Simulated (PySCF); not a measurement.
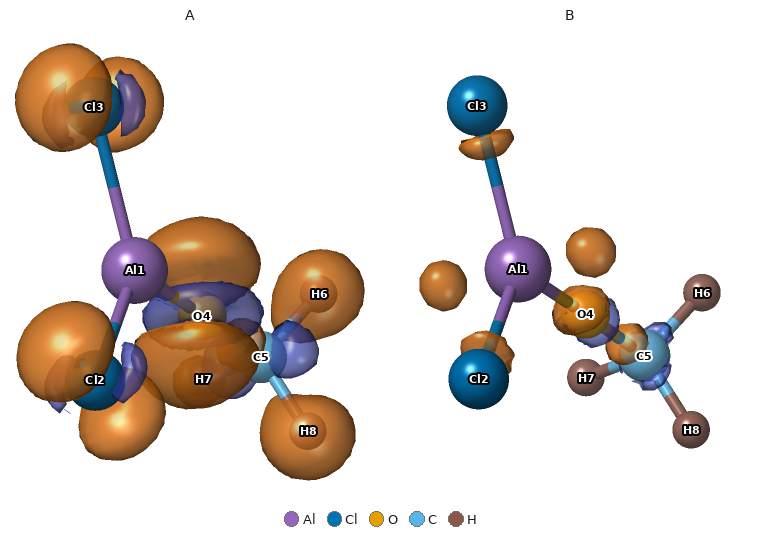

*AlCl2(OMe) (CH$_{3}$AlCl$_{2}$O). The two Fukui functions at ±0.03 e/Å³ (orange positive, blue negative).*

Method: B3LYP/6-31+G*; geometry: GFN2-xTB; program: PySCF. No frequency check shows the geometry to be a minimum. GFN2-xTB bond lengths at metals and heavier atoms can be off by up to 0.1 Å and shapes distorted, which carries into these values.

Q: Which panel is f⁻ (electron removed) and which f⁺ (electron added)?

A: A is f⁻, B is f⁺. f⁻ (Hirshfeld-condensed) is largest on Cl2 (0.21), Cl3 (0.21) and O4 (0.21); the vertical ionisation energy is 10.38 eV. f⁺ (Hirshfeld-condensed) is largest on Al1 (0.52); the vertical electron affinity is −0.20 eV (the stability of the anion's solution wasn't checked; negative: at this level and geometry the extra electron isn't bound, and the finite basis holds it).

Q: What chemical potential and hardness follow from the two energies?

A: μ = −(I + A)/2 = −5.09 eV and η = I − A = 10.57 eV.

Cost: the PySCF run behind this (8 atoms in its input) took 3.8 min on one thread of Arm Neoverse V1. The host was shared, so the time is rough.
